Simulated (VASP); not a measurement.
# Cu(111): electron bands

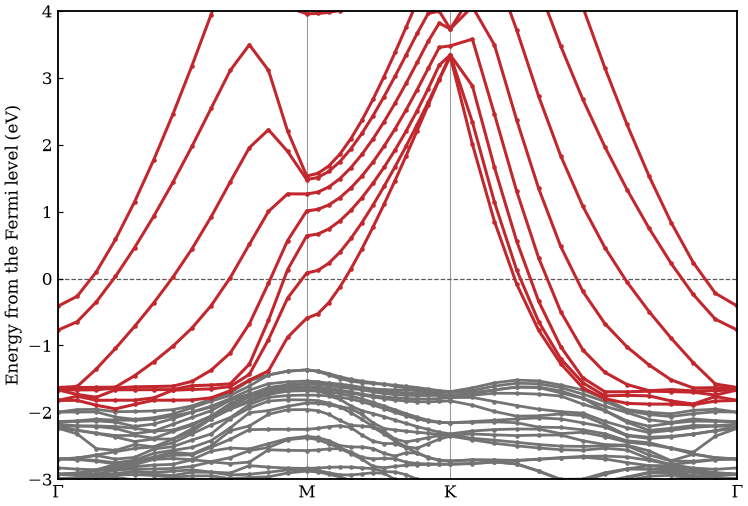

Cu(111) as a slab 13 Å thick, with a = 2.553 Å in the plane. The plot shows bands computed with PBE in VASP (a plane-wave cutoff of 300 eV and 18 × 18 × 1 k-points). Dots are the computed points. Zero is the Fermi level.

There is no gap: eight bands pass through the Fermi level on the path. The lowest of them runs from −1.95 eV between Γ and M (about 23 % of the way from Γ) to 3.32 eV at K. Another, higher up, runs from −1.88 eV between Γ and K (about 15 % of the way from Γ) to 3.34 eV at K.

The run (VASP, SCF, bands and DOS, PBE, Cu, 7 atoms, k-mesh 18×18×1, cutoff 300 eV) took 3.3 min on 2 MPI ranks of AMD EPYC 7R43 (Zen 3), shared host.
